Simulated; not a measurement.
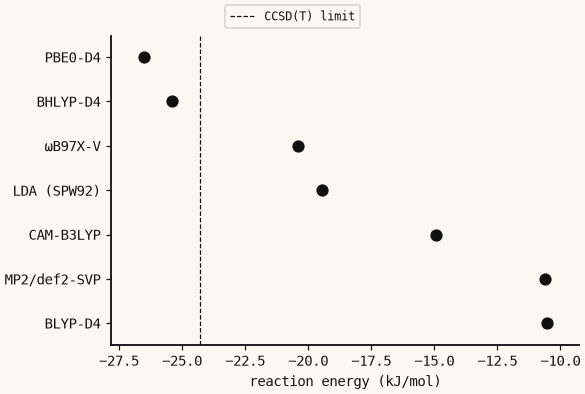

Electronic reaction energy of CH₃FMg ([CH3][Mg][F]) + HCl (Cl) → CH₃ClMg ([CH3][Mg][Cl]) + HF (F) (SMILES in brackets) at several levels (functionals in def2-TZVPP unless a basis is named), isolated molecules at PBE0-D4 triple-zeta geometries, minima by their frequencies, no zero-point or thermal terms. The line is frozen-core CCSD(T) at the basis limit (MP2 extrapolated from triple and quadruple zeta, plus CCSD(T) less MP2 in a smaller set). No dispersion term is added to CAM-B3LYP. The distance of MP2/def2-SVP to the limit includes basis error.

**What do zero-point energy and temperature add?**

Zero-point change 5.2 kJ/mol; at 298.15 K and 1 bar the CCSD(T) limit plus thermal terms gives an enthalpy of reaction of −18.5 and a free energy of −18.3 kJ/mol (harmonic PBE0-D4 modes, ideal gas).

**Give the values.**

```csv
level,kJ/mol,less CCSD(T) limit
PBE0-D4,−26.5,−2.2
BHLYP-D4,−25.4,−1.1
ωB97X-V,−20.4,3.9
LDA (SPW92),−19.4,4.9
CAM-B3LYP,−15.0,9.3
MP2/def2-SVP,−10.6,13.7
BLYP-D4,−10.5,13.8
CCSD(T) limit,−24.3,0.0
```

Note: outer-core shells are correlated without core-valence functions, which makes the correlated values less sure.
